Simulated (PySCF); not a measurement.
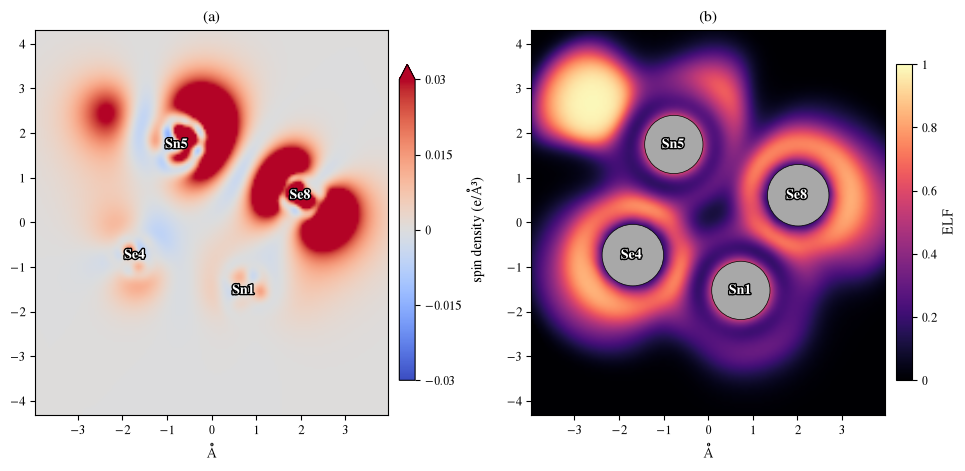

*H$_{4}$Se$_{2}$Sn$_{2}$ (charge −1, doublet). (a) spin density (α minus β); (b) ELF on the plane of atoms Sn1, Se4 and Sn5. Grey discs cover the atomic cores in the ELF map.*

Geometry: PBE0-D3(BJ)/ma-def2-SVP; core potentials replace the inner electrons of Sn.

All numbers below come from DFT single point, gas phase, functional BP86 in PySCF.

| atom | x (Å) | y (Å) | z (Å) |
| --- | --- | --- | --- |
| Sn | 1.4318 | -0.0429 | 0.7535 |
| H | 2.9193 | 0.1086 | -0.1291 |
| H | 1.8607 | 0.1796 | 2.4213 |
| Se | -0.2068 | 1.7582 | 0.0089 |
| Sn | -1.8452 | -0.1823 | -0.7276 |
| H | -3.3645 | 0.7752 | -0.6298 |
| H | -1.6136 | -0.2032 | -2.4759 |
| Se | 0.1853 | -2.1535 | 0.3041 |

### Interpret the plot.

- The section cuts through Sn and Se sites.
- Sn–Se (2.49 Å): the ELF peaks at about 0.70 in the valence shell of Se, 1.1 Å from its nucleus, and drops to about 0.20 between the two atoms.
- Sn–Se (2.55 Å): the ELF peaks at about 0.75 in the valence shell of Se, 1.1 Å from its nucleus, and drops to about 0.20 between the two atoms.
- Sn–Se (2.64 Å): the ELF peaks at about 0.75 in the valence shell of Se, 1.1 Å from its nucleus, and drops to about 0.15 between the two atoms.
- The ELF also peaks beside Se4 and Se8, away from the bonds: non-bonding electrons, paired or unpaired.
- The unpaired spin (1 electron) lies mostly on Sn5 (about 0.4), Se8 (about 0.3) and H6 (about 0.1), in electrons by Hirshfeld's partition.

Cost: the PySCF run behind this (8 atoms in its input) needed 27 s on one thread of Arm Neoverse V2, with a peak memory of 0.47 GiB. The host was shared with other jobs.
